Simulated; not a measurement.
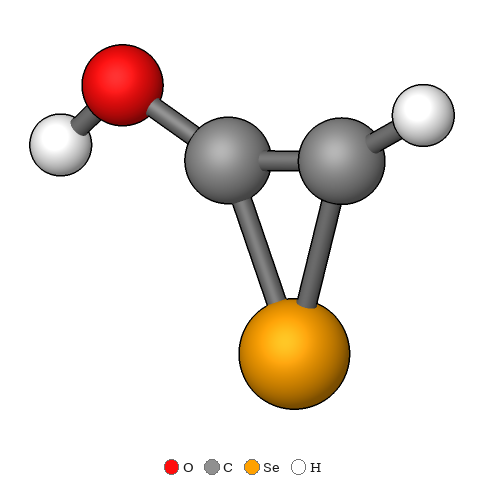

The picture comes from a calculation with the program.

Rendered structure (ball-and-stick style). Every bond is drawn as one stick, whatever its order.

Description:

The molecule is C₂H₂OSe. As SMILES it reads `OC1=C[Se]1`. Independent rings (smallest set): 1 of 3 members. Among its groups: alkene. The point group is Cs. All atoms lie on one plane. Coordination, clear cases only: 1 O bent.

Run time: the PBE0-D4/def2-TZVP relaxation behind this (6 atoms in its input) took 22 s on 2 threads of Arm Neoverse V2. The host was shared with other jobs. The program was a development build.
